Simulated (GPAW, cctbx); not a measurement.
# Spherical atoms fitted to a bonded crystal: AgB₂

AgB₂, hexagonal, space group P6/mmm (No. 191), a = 3.019 Å and c = 4.069 Å. X-ray intensities were simulated from a PBE density from GPAW (a 550 eV cutoff and 9 × 9 × 6 k-points), with known thermal motion and noise (60,000 counts for the strongest reflection, and 1.5 % on top), and then refined in cctbx with spherical atoms, as is usual. The goodness of fit tells how far the misfit exceeds the noise, for three ranges of the data; d is the spacing of the reflecting planes.

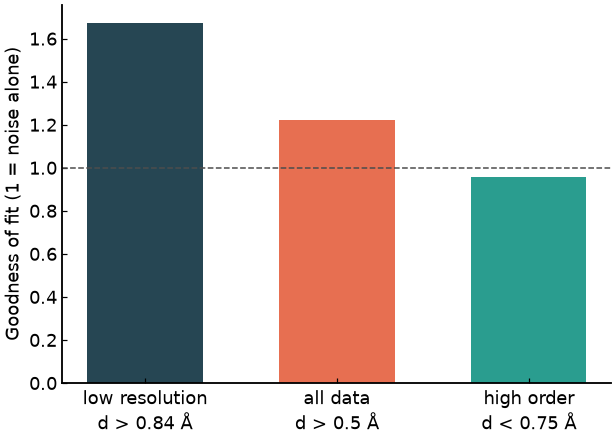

With the low-resolution data alone the goodness of fit is 1.7, with the high-order data 1.0. Electrons moved by bonding scatter mostly to low angles, and spherical atoms can't follow them there. In all three fits the displacement parameters stay within 5 % or three standard uncertainties of the true ones.

```
          data  unique reflections  goodness of fit  R1 (%)
low resolution                  23             1.67    0.51
      all data                  79             1.22    0.40
    high order                  50             0.95    0.25
```

The structure is taken as given: this run doesn't tell whether it is the form that the compound takes at room conditions.

Wall times of the underlying runs (AgB2), all on 1 thread of Intel Xeon at 2.80GHz (Skylake/Cascade Lake), shared host:

| program | run | level | atoms | k-mesh | cutoff | runs | wall time |
| --- | --- | --- | --- | --- | --- | --- | --- |
| GPAW | SCF and density | PBE | 3 | 9×9×6 | 550 eV | 1 | 41 s |
| cctbx | simulated reflections | – | – | – | – | 1 | 0.95 s |
| cctbx | refinement | – | – | – | – | 3 | 1.2 to 1.3 s each |

Each time is that of one step. Some steps read the files of earlier runs, which need not all be listed here.
